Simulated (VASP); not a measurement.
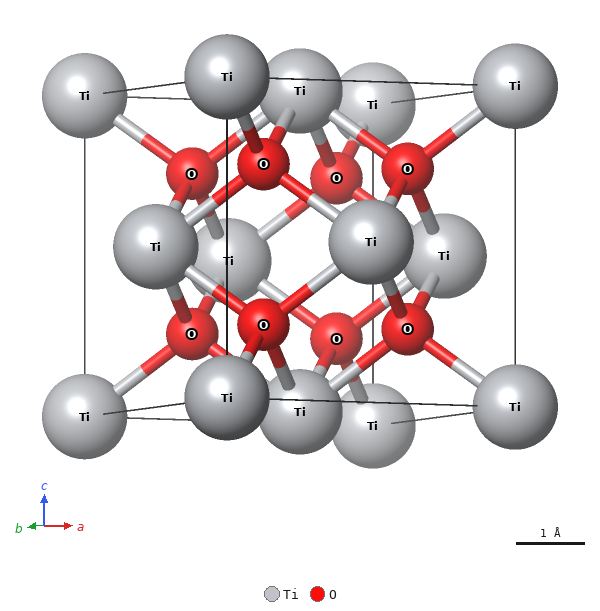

**Figure 1.** The structure as given in the input (ball-and-stick view of the cell 4 times as large as that of the calculation, set on its symmetry axes, seen at an oblique angle).

Single-point calculation of TiO$_{2}$

System: TiO$_{2}$ (3 atoms in the cell).
Method: DFT, plane waves, PAW, settings varied from a PBE run (VASP 6.6.1).

The structure was built on a prototype by a generator. The geometry comes from this level: r2SCAN.

INCAR:
```
ENCUT = 520.000000
SIGMA = 0.020000
EDIFF = 1.00e-07
GGA = PE
PREC = Accurate
IBRION = -1
ISIF = 2
ISMEAR = -1
NBANDS = 19
NSW = 0
LASPH = .TRUE.
LCHARG = .FALSE.
LWAVE = .FALSE.
LREAL = .FALSE.
ALGO = Damped
TIME = 0.4
LDAU = .TRUE.
LDAUTYPE = 2
LDAUL = 2 -1
LDAUU = 4.0 0
LDAUJ = 0 0
LMAXMIX = 4
NELMIN = 8
NELM = 76
```

KPOINTS:
```
KPOINTS created by Atomic Simulation Environment
0
Gamma
10 10 10
0 0 0
```

POSCAR:
```
Ti O
 1.0000000000000000
     0.0000000000000000    2.3968272536098962    2.3968272536098962
     2.3968272536098962   -0.0000000000000000    2.3968272536098962
     2.3968272536098962    2.3968272536098962    0.0000000000000000
 Ti  O
   1   2
Cartesian
 -0.0000000000000000 -0.0000000000000000 -0.0000000000000000
  1.1984136268049479  1.1984136268049479  1.1984136268049479
  3.5952408804148437  3.5952408804148437  3.5952408804148437
```

Run on 1 CPU thread, shared host.

Launched with:
```bash
mpirun -np 1 vasp_std
```

OSZICAR:
```
N       E                     dE             d eps       ncg     rms           ort
DAV:   1     0.339927849570E+03    0.33993E+03   -0.12847E+04   893   0.161E+03
DAV:   2     0.377741479159E+02   -0.30215E+03   -0.28747E+03   893   0.459E+02
DAV:   3    -0.249861141476E+02   -0.62760E+02   -0.59570E+02   893   0.210E+02
DAV:   4    -0.330631217441E+02   -0.80770E+01   -0.80048E+01   893   0.830E+01
DAV:   5    -0.339615312080E+02   -0.89841E+00   -0.89519E+00   893   0.246E+01
SDA:   6    -0.315771378803E+01    0.30804E+02   -0.34980E+02   893   0.874E+02   0.000E+00
DMP:   7    -0.179360805852E+02   -0.14778E+02   -0.47957E+01   893   0.186E+02  -0.173E+02
DMP:   8    -0.189504012999E+02   -0.10143E+01   -0.78517E+01   893   0.240E+02  -0.114E+02
DMP:   9    -0.226594479241E+02   -0.37090E+01   -0.11858E+01   893   0.339E+01  -0.110E+01
DMP:  10    -0.228970277917E+02   -0.23758E+00   -0.97660E+00   893   0.311E+01  -0.174E+01
DMP:  11    -0.232669366632E+02   -0.36991E+00   -0.19192E+00   893   0.706E+00  -0.593E+00
DMP:  12    -0.233585136831E+02   -0.91577E-01   -0.16011E+00   893   0.409E+00  -0.226E-01
DMP:  13    -0.234177156913E+02   -0.59202E-01   -0.15874E-01   893   0.775E-01  -0.991E-01
DMP:  14    -0.234252651036E+02   -0.75494E-02   -0.27125E-01   893   0.685E-01  -0.192E-02
DMP:  15    -0.234380845968E+02   -0.12819E-01   -0.15310E-02   893   0.540E-02  -0.413E-02
DMP:  16    -0.234378401150E+02    0.24448E-03   -0.32751E-02   893   0.101E-01  -0.510E-02
DMP:  17    -0.234396781384E+02   -0.18380E-02   -0.81184E-03   893   0.162E-02   0.109E-02
DMP:  18    -0.234399914684E+02   -0.31333E-03   -0.33971E-03   893   0.101E-02  -0.421E-03
DMP:  19    -0.234401627920E+02   -0.17132E-03   -0.14879E-03   893   0.373E-03  -0.156E-05
DMP:  20    -0.234402583474E+02   -0.95555E-04   -0.83137E-04   893   0.173E-03   0.916E-04
DMP:  21    -0.234403059951E+02   -0.47648E-04   -0.23545E-04   893   0.487E-04   0.267E-04
DMP:  22    -0.234403240427E+02   -0.18048E-04   -0.23724E-04   893   0.470E-04   0.322E-04
DMP:  23    -0.234403424388E+02   -0.18396E-04   -0.11388E-04   893   0.157E-04   0.335E-04
DMP:  24    -0.234403519180E+02   -0.94792E-05   -0.83804E-05   893   0.135E-04   0.196E-04
DMP:  25    -0.234403595953E+02   -0.76774E-05   -0.62788E-05   893   0.889E-05   0.178E-04
DMP:  26    -0.234403655272E+02   -0.59319E-05   -0.48672E-05   893   0.693E-05   0.137E-04
DMP:  27    -0.234403703019E+02   -0.47747E-05   -0.40254E-05   893   0.577E-05   0.112E-04
DMP:  28    -0.234403742382E+02   -0.39363E-05   -0.35050E-05   893   0.514E-05   0.948E-05
DMP:  29    -0.234403776307E+02   -0.33925E-05   -0.31286E-05   893   0.463E-05   0.834E-05
DMP:  30    -0.234403806648E+02   -0.30341E-05   -0.28408E-05   893   0.425E-05   0.747E-05
DMP:  31    -0.234403834474E+02   -0.27826E-05   -0.25911E-05   893   0.388E-05   0.681E-05
DMP:  32    -0.234403859936E+02   -0.25462E-05   -0.23700E-05   893   0.355E-05   0.622E-05
DMP:  33    -0.234403883185E+02   -0.23249E-05   -0.21881E-05   893   0.330E-05   0.569E-05
DMP:  34    -0.234403904610E+02   -0.21425E-05   -0.20295E-05   893   0.307E-05   0.525E-05
DMP:  35    -0.234403924472E+02   -0.19862E-05   -0.19008E-05   893   0.289E-05   0.487E-05
DMP:  36    -0.234403943080E+02   -0.18608E-05   -0.17774E-05   893   0.270E-05   0.456E-05
DMP:  37    -0.234403960468E+02   -0.17388E-05   -0.16472E-05   893   0.249E-05   0.426E-05
DMP:  38    -0.234403976572E+02   -0.16104E-05   -0.15204E-05   893   0.229E-05   0.395E-05
DMP:  39    -0.234403991433E+02   -0.14861E-05   -0.14047E-05   893   0.212E-05   0.364E-05
DMP:  40    -0.234404005159E+02   -0.13725E-05   -0.13008E-05   893   0.197E-05   0.336E-05
DMP:  41    -0.234404017862E+02   -0.12704E-05   -0.12044E-05   893   0.182E-05   0.311E-05
DMP:  42    -0.234404029620E+02   -0.11758E-05   -0.11138E-05   893   0.169E-05   0.288E-05
DMP:  43    -0.234404040489E+02   -0.10869E-05   -0.10274E-05   893   0.155E-05   0.266E-05
DMP:  44    -0.234404050514E+02   -0.10024E-05   -0.94589E-06   893   0.143E-05   0.245E-05
DMP:  45    -0.234404059741E+02   -0.92269E-06   -0.87120E-06   893   0.132E-05   0.226E-05
DMP:  46    -0.234404068238E+02   -0.84970E-06   -0.80133E-06   893   0.121E-05   0.208E-05
DMP:  47    -0.234404076053E+02   -0.78151E-06   -0.73620E-06   893   0.111E-05   0.191E-05
DMP:  48    -0.234404083232E+02   -0.71793E-06   -0.67528E-06   893   0.102E-05   0.176E-05
DMP:  49    -0.234404089818E+02   -0.65855E-06   -0.61985E-06   893   0.934E-06   0.161E-05
DMP:  50    -0.234404095863E+02   -0.60451E-06   -0.56904E-06   893   0.857E-06   0.148E-05
DMP:  51    -0.234404101412E+02   -0.55490E-06   -0.52199E-06   893   0.786E-06   0.136E-05
DMP:  52    -0.234404106502E+02   -0.50904E-06   -0.47833E-06   893   0.720E-06   0.125E-05
DMP:  53    -0.234404111167E+02   -0.46650E-06   -0.43787E-06   893   0.658E-06   0.114E-05
DMP:  54    -0.234404115439E+02   -0.42722E-06   -0.40083E-06   893   0.603E-06   0.105E-05
DMP:  55    -0.234404119339E+02   -0.38994E-06   -0.36692E-06   893   0.552E-06   0.957E-06
DMP:  56    -0.234404122914E+02   -0.35756E-06   -0.33569E-06   893   0.505E-06   0.876E-06
DMP:  57    -0.234404126184E+02   -0.32701E-06   -0.30686E-06   893   0.461E-06   0.801E-06
DMP:  58    -0.234404129174E+02   -0.29893E-06   -0.28041E-06   893   0.421E-06   0.732E-06
DMP:  59    -0.234404131905E+02   -0.27312E-06   -0.25636E-06   893   0.385E-06   0.669E-06
DMP:  60    -0.234404134402E+02   -0.24966E-06   -0.23460E-06   893   0.353E-06   0.612E-06
DMP:  61    -0.234404136686E+02   -0.22847E-06   -0.21488E-06   893   0.323E-06   0.560E-06
DMP:  62    -0.234404138779E+02   -0.20925E-06   -0.19688E-06   893   0.296E-06   0.513E-06
DMP:  63    -0.234404140696E+02   -0.19167E-06   -0.18031E-06   893   0.271E-06   0.470E-06
DMP:  64    -0.234404142451E+02   -0.17554E-06   -0.16501E-06   893   0.248E-06   0.431E-06
DMP:  65    -0.234404144057E+02   -0.16060E-06   -0.15091E-06   893   0.227E-06   0.394E-06
DMP:  66    -0.234404145526E+02   -0.14693E-06   -0.13789E-06   893   0.207E-06   0.360E-06
DMP:  67    -0.234404146871E+02   -0.13449E-06   -0.12681E-06   893   0.191E-06   0.329E-06
DMP:  68    -0.234404148099E+02   -0.12275E-06   -0.11645E-06   893   0.176E-06   0.303E-06
DMP:  69    -0.234404149230E+02   -0.11311E-06   -0.10675E-06   893   0.161E-06   0.278E-06
DMP:  70    -0.234404150266E+02   -0.10362E-06   -0.97751E-07   893   0.147E-06   0.254E-06
DMP:  71    -0.234404151214E+02   -0.94814E-07   -0.89430E-07   893   0.135E-06   0.233E-06
   1 F= -.23440415E+02 E0= -.23440415E+02  d E =-.181201E-13
```

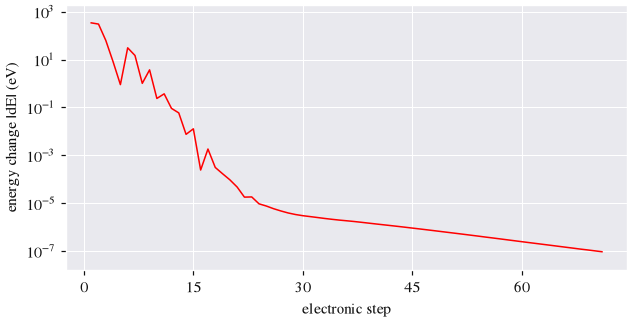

**Figure 2.** Convergence of the self-consistent field: energy change |dE| against the electronic step. It takes 71 electronic steps. The density is held fixed in the first few steps, and dE rises again when its update begins.

Parts of OUTCAR:
```
k-points           NKPTS =     47   k-points in BZ     NKDIM =     47   number of bands    NBANDS=     19

   NELECT =      24.0000    total number of electrons

   dimension x,y,z NGX =    28 NGY =   28 NGZ =   28
   dimension x,y,z NGXF=    56 NGYF=   56 NGZF=   56

  energy-cutoff  :      520.00
  volume of cell :       27.54
      direct lattice vectors                 reciprocal lattice vectors
     0.000000000  2.396827254  2.396827254    -0.208609110  0.208609110  0.208609110
     2.396827254  0.000000000  2.396827254     0.208609110 -0.208609110  0.208609110
     2.396827254  2.396827254  0.000000000     0.208609110  0.208609110 -0.208609110

 k-points in reciprocal lattice and weights: KPOINTS created by Atomic Simulation Env
   0.00000000  0.00000000  0.00000000       0.001
   0.10000000  0.00000000  0.00000000       0.008
   0.20000000  0.00000000  0.00000000       0.008
   0.30000000  0.00000000  0.00000000       0.008
   0.40000000  0.00000000  0.00000000       0.008
   0.50000000  0.00000000  0.00000000       0.004
   0.10000000  0.10000000  0.00000000       0.006
   0.20000000  0.10000000  0.00000000       0.024
   0.30000000  0.10000000  0.00000000       0.024
   0.40000000  0.10000000  0.00000000       0.024
   0.50000000  0.10000000  0.00000000       0.024
  -0.40000000  0.10000000  0.00000000       0.024
  -0.30000000  0.10000000  0.00000000       0.024
  -0.20000000  0.10000000  0.00000000       0.024
  -0.10000000  0.10000000  0.00000000       0.012
   0.20000000  0.20000000  0.00000000       0.006
   0.30000000  0.20000000  0.00000000       0.024
   0.40000000  0.20000000  0.00000000       0.024
   0.50000000  0.20000000  0.00000000       0.024
  -0.40000000  0.20000000  0.00000000       0.024
  -0.30000000  0.20000000  0.00000000       0.024
  -0.20000000  0.20000000  0.00000000       0.012
   0.30000000  0.30000000  0.00000000       0.006
   0.40000000  0.30000000  0.00000000       0.024
   0.50000000  0.30000000  0.00000000       0.024
  -0.40000000  0.30000000  0.00000000       0.024
  -0.30000000  0.30000000  0.00000000       0.012
   0.40000000  0.40000000  0.00000000       0.006
   0.50000000  0.40000000  0.00000000       0.024
  -0.40000000  0.40000000  0.00000000       0.012
   0.50000000  0.50000000  0.00000000       0.003
   0.30000000  0.20000000  0.10000000       0.024
   0.40000000  0.20000000  0.10000000       0.048
   0.50000000  0.20000000  0.10000000       0.048
  -0.40000000  0.20000000  0.10000000       0.024
   0.40000000  0.30000000  0.10000000       0.024
   0.50000000  0.30000000  0.10000000       0.048
  -0.40000000  0.30000000  0.10000000       0.048
  -0.30000000  0.30000000  0.10000000       0.048
  -0.20000000  0.30000000  0.10000000       0.024
   0.50000000  0.40000000  0.10000000       0.024
  -0.40000000  0.40000000  0.10000000       0.048
  -0.30000000  0.40000000  0.10000000       0.024
  -0.40000000  0.50000000  0.10000000       0.012
  -0.40000000  0.40000000  0.20000000       0.024
  -0.30000000  0.40000000  0.20000000       0.024
  -0.30000000  0.50000000  0.20000000       0.012

 E-fermi :   8.1925

 k-point     1 :       0.0000    0.0000    0.0000
  band No.  band energies     occupation
      1     -51.0423      2.00000
      2     -27.0909      2.00000
      3     -27.0909      2.00000
      4     -27.0909      2.00000
      5     -12.1233      2.00000
      6      -8.2197      2.00000
      7       1.7306      2.00000
      8       1.7306      2.00000
      9       1.7306      2.00000
     10       6.7756      2.00000
     11       6.7756      2.00000
     12       6.7756      2.00000
     13       9.5909      0.00000
     14       9.5909      0.00000
     15      13.2061      0.00000
     16      13.2061      0.00000
     17      13.2061      0.00000
     18      15.1565      0.00000
     19      21.5877      0.00000

 k-point     2 :       0.1000    0.0000    0.0000
  band No.  band energies     occupation
      1     -51.0402      2.00000
      2     -27.1141      2.00000
      3     -27.0937      2.00000
      4     -27.0937      2.00000
      5     -12.0036      2.00000
      6      -8.3606      2.00000
      7       1.8220      2.00000
      8       1.8220      2.00000
      9       1.9877      2.00000
     10       6.4899      2.00000
     11       6.5347      2.00000
     12       6.5347      2.00000
     13       9.7683      0.00000
     14       9.7683      0.00000
     15      12.9027      0.00000
     16      13.1089      0.00000
     17      13.1089      0.00000
     18      15.5219      0.00000
     19      21.8465      0.00000

 k-point     3 :       0.2000    0.0000    0.0000
  band No.  band energies     occupation
      1     -51.0347      2.00000
      2     -27.1739      2.00000
      3     -27.1010      2.00000
      4     -27.1010      2.00000
      5     -11.6726      2.00000
      6      -8.7158      2.00000
      7       2.0738      2.00000
      8       2.0738      2.00000
      9       2.6411      2.00000
     10       5.8229      2.00000
     11       6.0275      2.00000
     12       6.0275      2.00000
     13      10.0431      0.00000
     14      10.0431      0.00000
     15      12.1305      0.00000
     16      12.9165      0.00000
     17      12.9165      0.00000
     18      16.4557      0.00000
     19      22.1164      0.00000

 k-point     4 :       0.3000    0.0000    0.0000
  band No.  band energies     occupation
      1     -51.0279      2.00000
      2     -27.2465      2.00000
      3     -27.1099      2.00000
      4     -27.1099      2.00000
      5     -11.2122      2.00000
      6      -9.1544      2.00000
      7       2.4156      2.00000
      8       2.4156      2.00000
      9       3.4085      2.00000
     10       5.0950      2.00000
     11       5.5314      2.00000
     12       5.5314      2.00000
     13      10.0904      0.00000
     14      10.0904      0.00000
     15      11.3446      0.00000
     16      12.8211      0.00000
     17      12.8211      0.00000
     18      17.3624      0.00000
     19      21.5963      0.00000

 k-point     5 :       0.4000    0.0000    0.0000
  band No.  band energies     occupation
      1     -51.0224      2.00000
      2     -27.3042      2.00000
      3     -27.1171      2.00000
      4     -27.1171      2.00000
      5     -10.7410      2.00000
      6      -9.5693      2.00000
      7       2.7256      2.00000
      8       2.7256      2.00000
      9       3.9874      2.00000
     10       4.5438      2.00000
     11       5.1869      2.00000
     12       5.1869      2.00000
     13       9.9355      0.00000
     14       9.9355      0.00000
     15      10.8819      0.00000
     16      12.8534      0.00000
     17      12.8534      0.00000
     18      17.7140      0.00000
     19      24.2003      0.00000

 [... the levels of 41 k-points are left out ...]

 k-point    47 :      -0.3000    0.5000    0.2000
  band No.  band energies     occupation
      1     -51.0130      2.00000
      2     -27.2761      2.00000
      3     -27.2225      2.00000
      4     -27.1631      2.00000
      5     -10.0129      2.00000
      6      -9.8953      2.00000
      7       1.1776      2.00000
      8       1.9596      2.00000
      9       3.8801      2.00000
     10       4.7339      2.00000
     11       5.7968      2.00000
     12       7.4511      2.00000
     13      10.3209      0.00000
     14      10.5172      0.00000
     15      10.9873      0.00000
     16      11.3147      0.00000
     17      12.1225      0.00000
     18      19.3231      0.00000
     19      23.5212      0.00000

  Total        2.5411660      2.5411660      2.5411660      0.0000000      0.0000000     -0.0000000
  in kB      147.8439029    147.8439029    147.8439029      0.0000000      0.0000000     -0.0000000
  external PRESSURE =     147.8439029 kB  Pullay stress =       0.0000000 kB

 POSITION                                       TOTAL-FORCE (eV/Angst)
 -----------------------------------------------------------------------------------
      0.00000      0.00000      0.00000        -0.000000     -0.000000      0.000000
      1.19841      1.19841      1.19841        -0.000000     -0.000000     -0.000000
      3.59524      3.59524      3.59524         0.000000      0.000000      0.000000
 -----------------------------------------------------------------------------------
    total drift:                                0.000000      0.000000      0.000000

  FREE ENERGIE OF THE ION-ELECTRON SYSTEM (eV)
  ---------------------------------------------------
  free  energy   TOTEN  =       -23.4404151214 eV

  energy  without entropy=      -23.4404151214  energy(sigma->0) =      -23.44041512
```

Key numbers:

- outcome: converged
- space group (tolerance 0.01 Å): Fm-3m (225)
- electrons treated: 24
- free energy: −23.4404 eV
- Fermi energy: 8.193 eV
- band gap: 1.92 eV
- pressure: 14.78 GPa
- largest force (length of the vector): under 0.001 eV/Å
- wall time: 88 s
- peak memory: 0.18 GiB

Remarks:

Settings chosen away from the usual ones: ALGO = Damped; TIME = 0.4; LDAU = .TRUE.; LDAUTYPE = 2; LDAUL = 2 -1; LDAUU = 4.0 0; LDAUJ = 0 0; LMAXMIX = 4; NELMIN = 8; NELM = 76. The cell is under a pressure of 14.8 GPa at this level, so it is not at its equilibrium volume.

Hardware: one MPI rank of Intel Xeon Platinum 8488C. The machine was shared with other jobs.
